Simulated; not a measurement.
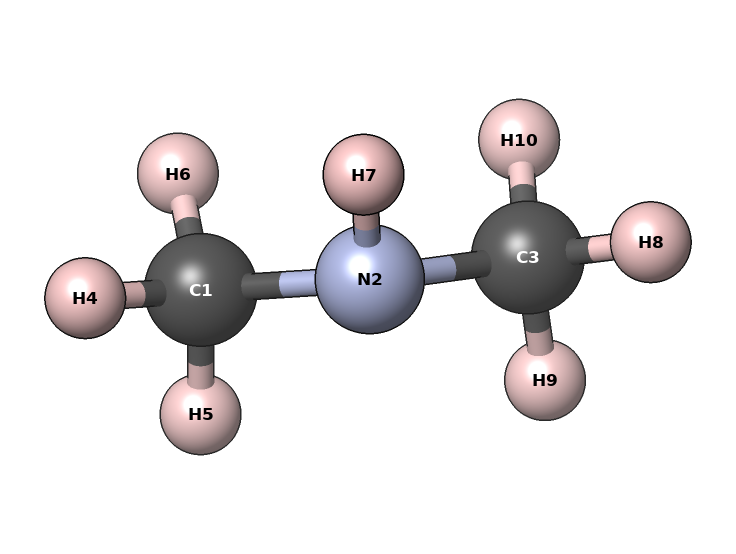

The atoms are numbered. The computed structure is the end point of a PBE0-D4/def2-TZVP optimisation. No frequency run is at hand to confirm it as a minimum.

List the bonds and their lengths.

| bond | length (Å) |
| --- | --- |
| C1–N2 | 1.445 |
| C1–H4 | 1.092 |
| C1–H5 | 1.094 |
| C1–H6 | 1.104 |
| N2–C3 | 1.445 |
| N2–H7 | 1.011 |
| C3–H8 | 1.092 |
| C3–H9 | 1.094 |
| C3–H10 | 1.104 |

The PBE0-D4/def2-TZVP run behind this (10 atoms in its input) took 13 s of wall time on 2 threads of Arm Neoverse V1. The host was shared, so the time is rough. The program was a development build.
